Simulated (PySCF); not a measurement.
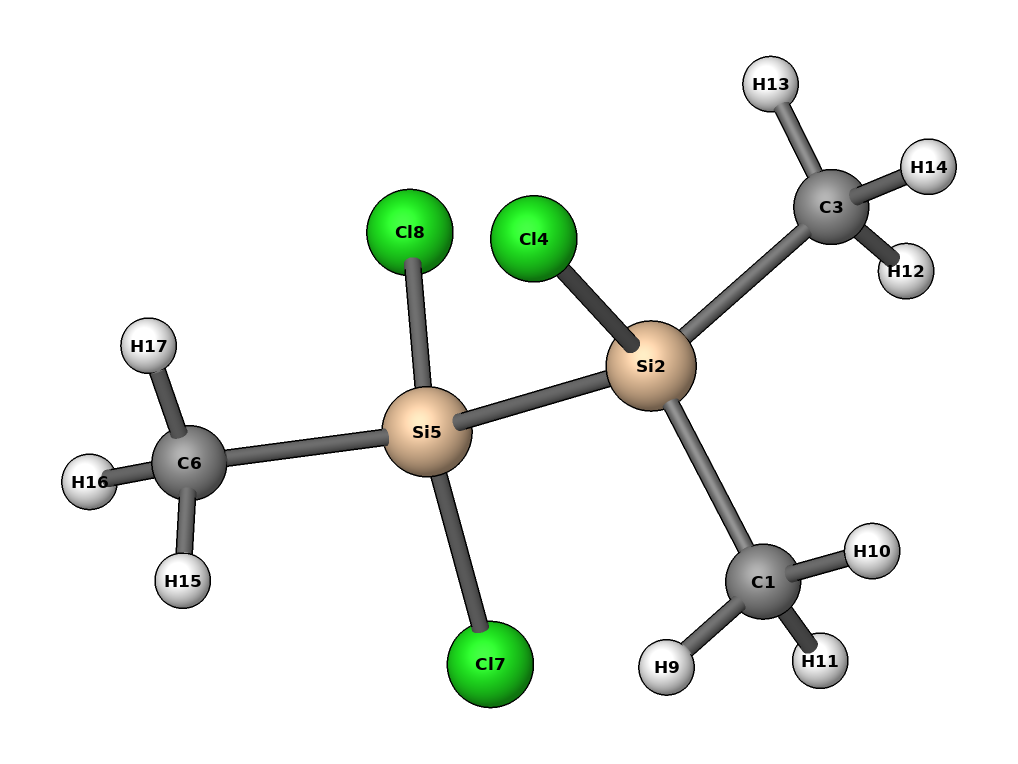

The questions are on isotropic NMR shieldings of the H atoms. The geometry was computed by an optimisation with GFN2-xTB. No frequency run is at hand to confirm it as a minimum. Properties computed with GIAO PBE0/pcSseg-1 NMR shielding, non-relativistic, gas phase (PySCF 2.14.0).

List the isotropic NMR shieldings of the H atoms.

```
atom  σ (ppm)
  H9    31.25
 H10    31.04
 H11    31.35
 H12    31.47
 H13    30.91
 H14    31.10
 H15    31.21
 H16    30.72
 H17    30.88
```

The geometry is semi-empirical. Around Si such bond lengths and angles can be off by a tenth of an ångström or more and by several degrees, and values that hang on the shape move with them.

The PBE0/pcSseg-1 NMR shielding run behind this (17 atoms in its input) took 43 s (wall time) on one thread (processor not recorded).
